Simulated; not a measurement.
# Single-point calculation of RbLuS2

The run: single-point calculation of RbLuS2 (R-3m, 4 atoms in the cell). Method and program: DFT, PBEsol, plane waves, PAW, no spin polarisation.

The structure was built on a prototype by a generator; it need not be a known phase.

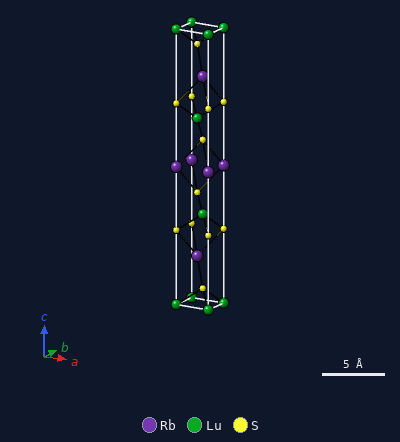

**Figure 1.** The input geometry (ball-and-stick view of the cell 3 times as large as that of the calculation, set on its symmetry axes, seen slightly off an axis).

## Key numbers

| quantity | value |
| --- | --- |
| outcome | converged |
| space group (tolerance 0.01 Å) | R-3m (166) |
| electrons treated | 46 |
| free energy | −19605.6875 eV |
| Fermi energy | 7.472 eV |
| gap on the k-point mesh | 2.13 eV |
| pressure | 0.00 GPa |
| largest force (length of the vector) | 0.002 eV/Å |
| hardware | 8 threads of Arm Neoverse V1, 24 GiB of memory available, shared host |
| wall time | 1.5 s (CPU time 9.9 s) |
| peak memory | 0.53 GiB |

## Remarks

Settings chosen away from the usual ones: scf.occupations.width removed; scf.occupations.method set to tetrahedron (from gaussian); kpoints.mp_grid.grid set to [7, 7, 7] (from [9, 9, 9]). These settings are looser than, or depart from, a standard set-up, so the numbers are not reference values for this system.

## Input
```yaml
crystal:
  lattice:
    - [1.9661745877, 1.1351714291, 7.5452342137]
    - [-1.9661745877, 1.1351714291, 7.5452342137]
    - [0.0, -2.2703428533, 7.5452342144]
  atoms:
    - { symbol: Rb, position: [0.5, 0.5, 0.5] }
    - { symbol: Lu, position: [0.0, 0.0, 0.0] }
    - { symbol: S, position: [0.2697438478, 0.2697438478, 0.2697438478] }
    - { symbol: S, position: [0.7302561522, 0.7302561522, 0.7302561522] }
basis:
  ecutwfc: 420
kpoints:
  mp_grid: { grid: [7, 7, 7] }
hamiltonian:
  xc: pbesol
scf:
  occupations: { method: tetrahedron }
output:
  forces: true
  eigenvalues: true
  stress: true
```

Launched with:
```bash
dft run input.yaml --threads 8 --pin off --max-ram 14336MiB --backend cpu --events-out ev --progress --plain --runs-dir out
```

## What the program printed
```
Warning: output.forces, output.stress, relax.cell or npt_langevin: where a Kohn–Sham band that disperses or a degenerate level is filled in part under the method tetrahedron, the forces or the stress that this run publishes need not agree with its energy (scf.occupations.method in the input reference, under Limitations); prefer a smearing scheme for the forces or the stress
basis.fft_grid_basis auto: the FFT boxes are laid along the combinations [[1, 0, -1], [0, 1, -1], [0, 0, 1]] of the cell's own vectors, 3.932, 3.932 and 7.879 Å long. The dense box has 27×27×54 points. Along the cell's own vectors, as sized, it would have 54×54×54, 4.00 times as many. Of the 12 symmetry operations that the crystal satisfies within crystal.symmetry.tolerance (time reversal apart; of a slab, those that keep its plane) the dense box along the cell's own vectors carries 12, and the one as laid loses 8 of those. basis.fft_grid_basis: typed keeps the cell's own vectors: state it where this run's energies or levels are differenced outside the engine with another run's, or held beside a run that keeps those vectors.
Engine: dft, aarch64-unknown-linux-gnu
Pseudopotentials: kind: paw
Pseudopotential: Rb, paw, valence charge 9, recommended cutoff 420 eV (normal), Rb.paw
Pseudopotential: Lu, paw, valence charge 25, recommended cutoff 420 eV (normal), Lu.paw
Pseudopotential: S, paw, valence charge 6, recommended cutoff 420 eV (normal), S.paw
Functional definition: PBEsol
  exchange = pbesol_x
  correlation = pbesol_c
Crystal: 4 atoms, lattice volume = 101.043 Å³
Basis set: ecut = 420 eV, 2011 PW (Γ), FFT grids on a1−a3, a2−a3, a3, exchange–correlation on 54×54×108 points (8 copies of the dense FFT grid, shifted against one another)
Bands: 28, of which v1, the nominal top of the filled ones, is band 23 counted from 1 (22 counted from 0)
Symmetry: 12 space group operations
Space group: R-3m (ITA 166), of the structure as read, at distance tolerance 4.7e-5 Å
k-points: 44 of 343
Non-local potential: Rb, projectors of the file, l = 0: 3, l = 1: 2, l = 2: 2
Non-local potential: Lu, projectors of the file, l = 0: 3, l = 1: 2, l = 2: 2, l = 3: 3
Non-local potential: S, projectors of the file, l = 0: 2, l = 1: 2, l = 2: 2
PAW form: soft (Blöchl's): semilocal exchange-correlation on the pseudo side does not see the compensation charge
PAW frozen core: Rb, regenerated for the run's functional, and the local potential with it (the file was generated under x = pbe(κ = 0.804, μ = 0.2195149727645171), c = pbe(β = 0.06672455060314922))
PAW frozen core: Lu, regenerated for the run's functional, and the local potential with it (the file was generated under x = pbe(κ = 0.804, μ = 0.2195149727645171), c = pbe(β = 0.06672455060314922))
PAW frozen core: S, regenerated for the run's functional, and the local potential with it (the file was generated under x = pbe(κ = 0.804, μ = 0.2195149727645171), c = pbe(β = 0.06672455060314922))
PAW one-centre angular grid: Rb, 110 points (default); XC on 64 Gauss nodes
PAW one-centre angular grid: Lu, 590 points (default); XC on 64 Gauss nodes
PAW one-centre angular grid: S, 110 points (default); XC on 64 Gauss nodes
Initial density: superposition of atomic densities (neutral atoms: chi_scale 0, normalization atom), corrected by the library's trained network
Initial wavefunctions: pseudopotential atomic-orbital guess
Functional: x = pbesol(κ = 0.804, μ = 0.12345679012345678), c = pbesol(β = 0.046)
SCF iter   1: F=—  HF=-19605.698612 eV  |F-HF|=—  |Δ(HF+E_count)|=         —  Δρ=4.49e-3  dr2=3.70e-2  ethr=1.77e-3  ⟨swp⟩=7.7  Hψ=6986  notcnv=0
preconditioner: auto → Resta (q_TF=auto, 2.393 Å⁻¹)  ε∞=6.4  [insulator: Δε(μ)=2.026 eV  Ē_g=9.558 eV  n_scr=28 (ndim 8)  ℏωp=22.2 eV  f_vac=0.047  ε∞_Penn≈6.4]
SCF iter   2: F=—  HF=-19605.688515 eV  |F-HF|=—  |Δ(HF+E_count)|=   1.01e-2  Δρ=1.88e-3  dr2=6.08e-3  ethr=8.04e-5  ⟨swp⟩=3.6  Hψ=2980  notcnv=0  defer=43
SCF iter   3: F=—  HF=-19605.687484 eV  |F-HF|=—  |Δ(HF+E_count)|=   1.03e-3  Δρ=5.37e-4  dr2=2.75e-4  ethr=1.32e-5  ⟨swp⟩=3.9  Hψ=2421  notcnv=0  defer=45
SCF iter   4: F=—  HF=-19605.687599 eV  |F-HF|=—  |Δ(HF+E_count)|=   1.15e-4  Δρ=2.69e-4  dr2=9.16e-5  ethr=5.97e-7  ⟨swp⟩=4.7  Hψ=3419  notcnv=0  defer=44
SCF iter   5: F=—  HF=-19605.687544 eV  |F-HF|=—  |Δ(HF+E_count)|=   5.50e-5  Δρ=1.14e-4  dr2=1.82e-5  ethr=1.99e-7  ⟨swp⟩=4.0  Hψ=3295  notcnv=0  defer=44
SCF iter   6: F=—  HF=-19605.687543 eV  |F-HF|=—  |Δ(HF+E_count)|=   7.08e-7  Δρ=4.71e-5  dr2=3.15e-6  ethr=3.96e-8  ⟨swp⟩=4.0  Hψ=3100  notcnv=0  defer=45
SCF iter   7: F=—  HF=-19605.687547 eV  |F-HF|=—  |Δ(HF+E_count)|=   3.56e-6  Δρ=9.91e-6  dr2=1.54e-7  ethr=6.85e-9  ⟨swp⟩=4.2  Hψ=2558  notcnv=0  defer=45
SCF iter   8: F=-19605.687547 eV  HF=-19605.687547 eV  |F-HF|=2.65e-9  |Δ(HF+E_count)|=   1.32e-7  Δρ=3.55e-6  dr2=2.33e-8  ethr=2.17e-10  ⟨swp⟩=10.4  Hψ=7872  notcnv=0
SCF 1 converged in 8 iterations: F = -19605.687547 eV  dr2 = 2.33e-8
  greatest PAW one-centre occupation: 0.998 electrons in one spin orbital (limit 2), on the Lu atom at site 1 (counted from 0), in its partial waves of l = 0
SCF converged after 8 iterations
Stability not checked: this state was not tested for a lower state beside it, because cold or Methfessel-Paxton smearing, or corrected tetrahedra, fill the levels in a way that the test cannot read (fill_not_monotonic; see scf.lower_state_search)
Free energy (F): -19605.687547 eV
Harris-Foulkes:  -19605.687547 eV  (|F-HF|=2.65e-9)
Internal energy: -19605.687547 eV  (E = F + TS)
E sigma→0 (E₀):  -19605.687547 eV
Fermi energy:    7.471712 eV
--- Per-component energies (eV) ---
  E_band       = -148.768077
  E_kinetic    = 828.223907
  E_local      = -9760.352948  (includes V_loc(G=0)·N_el)
  E_nonlocal   = 813.310860
  E_hartree    = 4119.987872
  E_xc         = -540.858694
  E_vxc        = -572.318274  (∫ρ·V_xc dr)
  E_paw        = -10992.568373  (= ΣΔE_a)
  E_vpaw       = 302.389863  (= ΣTr[D̂ρ^β])
  E_aug_tail   = 0.000033  (compensation charges beyond the density's cutoff)
  E_ewald      = -4074.869940
  E_core_change = 1.439737  (= ΣΔE_core)
  E_smearing   = -0.000000  (= −TS)
  E_closure    = 0.000000  (closes the sum)
  Σ components = -19605.687547   (vs F -19605.687547, Δ=0.00e0)
--- Forces (eV/Å), atoms counted from 1 ---
  atom   1  Rb    -0.00000000     0.00000000    -0.00000000
  atom   2  Lu    -0.00000000     0.00000000    -0.00000000
  atom   3  S      0.00000000     0.00000000     0.00224124
  atom   4  S      0.00000000    -0.00000000    -0.00224124
  max |Σ_I F_I| component: 4.34e-19 eV/Å
--- Stress (GPa, compression-positive) ---
        0.008221       0.000000       0.000000
        0.000000       0.008221      -0.000000
        0.000000      -0.000000      -0.009402
  P = ⅓ Tr σ = 0.0023 GPa (0.023 kbar)
--- Band table (eV; the first three rows and the last of 44) ---
  k-point 0: bands = ["-47.4161", "-18.5047", "-18.1751", "-18.0611", "-18.0611", "-4.3828", "-3.9450", "-2.3725", "-2.3725", "-1.9747", "3.7828", "3.7828", "3.8011", "3.8292", "3.8491", "3.8491", "3.8810", "4.0513", "5.6625", "5.6625", "7.1765", "7.4717", "7.4717", "10.5607", "11.1074", "11.1074", "11.1195", "12.9326"]
  k-point 1: bands = ["-47.4155", "-18.4913", "-18.1694", "-18.0883", "-18.0670", "-4.2602", "-3.8777", "-2.4941", "-2.4057", "-2.0554", "3.7756", "3.7898", "3.8075", "3.8263", "3.8312", "3.8482", "3.8691", "4.3220", "5.4345", "5.7396", "6.5583", "7.1654", "7.1993", "10.7876", "11.0520", "11.5629", "11.9163", "12.6208"]
  k-point 2: bands = ["-47.4141", "-18.4609", "-18.1582", "-18.1468", "-18.0801", "-3.9917", "-3.7436", "-2.6905", "-2.4790", "-2.2275", "3.7672", "3.8014", "3.8032", "3.8310", "3.8398", "3.8464", "3.8505", "4.5915", "5.0635", "5.5877", "5.8801", "6.7529", "6.8919", "10.3373", "11.8528", "12.3362", "12.3861", "13.1472"]
  k-point 43: bands = ["-47.4155", "-18.4925", "-18.1680", "-18.0883", "-18.0670", "-4.4809", "-3.5019", "-2.4487", "-2.4057", "-2.2863", "3.7733", "3.7894", "3.7894", "3.8310", "3.8358", "3.8481", "3.8691", "4.6333", "5.2034", "5.7630", "6.6896", "6.8189", "7.1520", "10.6157", "11.5842", "11.6426", "12.0298", "12.6730"]
```
